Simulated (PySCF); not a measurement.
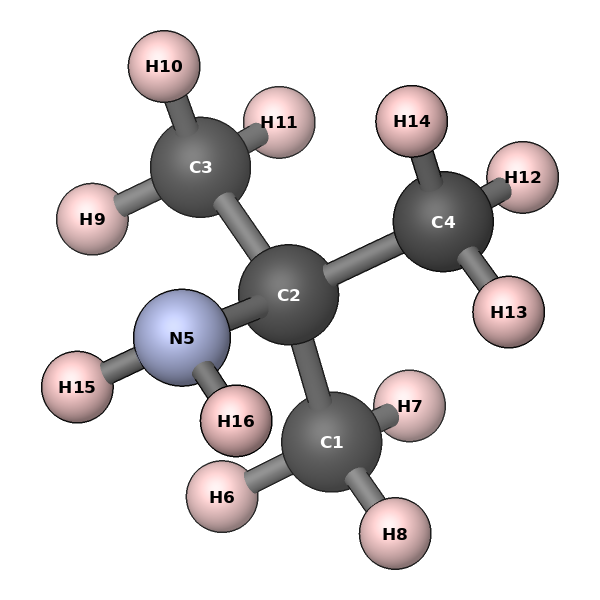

The computed structure is the end point of a GFN2-xTB optimisation. No frequency run is at hand to confirm it as a minimum. Electric field gradients from the ground-state density, PBE0/pcSseg-1 (PySCF 2.14.0), non-relativistic apart from any core potentials.

Give the largest field-gradient component, the quadrupole coupling constant and the asymmetry for 14N at N5 (Q = 20.44 mb), 2H at H6 (Q = 2.86 mb), 2H at H7 (Q = 2.86 mb).

| atom | V_zz (a.u.) | e²qQ/h (MHz) | η |
| --- | --- | --- | --- |
| N5 | −1.153 | −5.54 | 0.09 |
| H6 | 0.313 | 0.211 | 0.02 |
| H7 | 0.317 | 0.213 | 0.01 |

The PBE0/pcSseg-1 NMR shielding run behind this (16 atoms in its input) took 9.5 s (wall time) on one thread (processor not recorded).
